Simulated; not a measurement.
# WSeS: zone-centre modes as displacements

A single layer of WSeS with a hexagonal cell, 3.2 Å from its lowest to its highest nuclei; a = 3.207 Å in the plane. The arrows show how the atoms move in two of the vibrations at the zone centre; half a period later all arrows turn round. Modes computed with PBEsol by linear response (a plane-wave cutoff of 420 eV and 12 × 12 × 1 k-points).

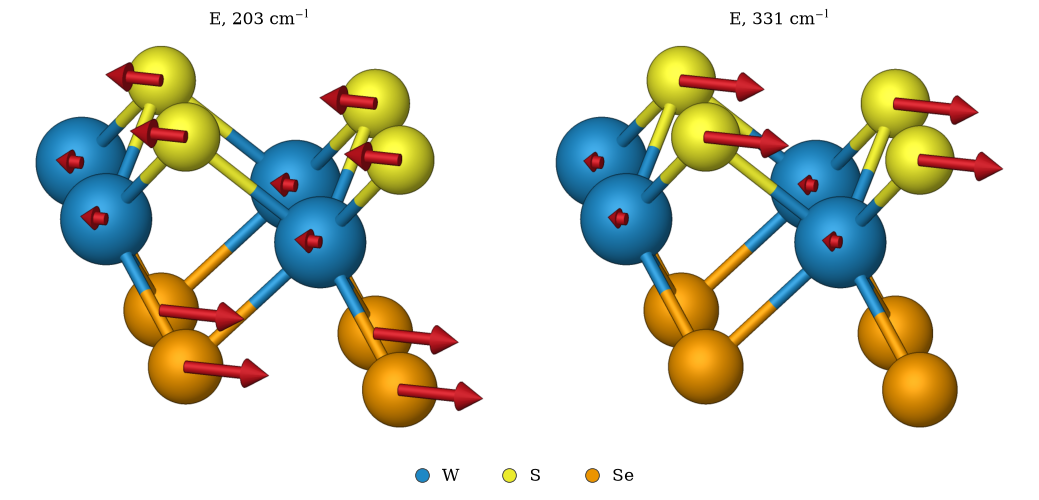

- The E mode at 203 cm⁻¹ is twofold, so the motion can also point elsewhere; in it Se has 71 % of the kinetic energy. It is active in infrared absorption and Raman scattering.
- The E mode at 331 cm⁻¹ is twofold, so the motion can also point elsewhere; in it S has 76 % of the kinetic energy. It is active in infrared absorption and Raman scattering.

Run time: 7.4 min on 8 threads of Arm Neoverse V1, shared host (DFPT phonons and Raman tensors, PBEsol, WSeS, 3 atoms, k-mesh 12×12×1, cutoff 420 eV).
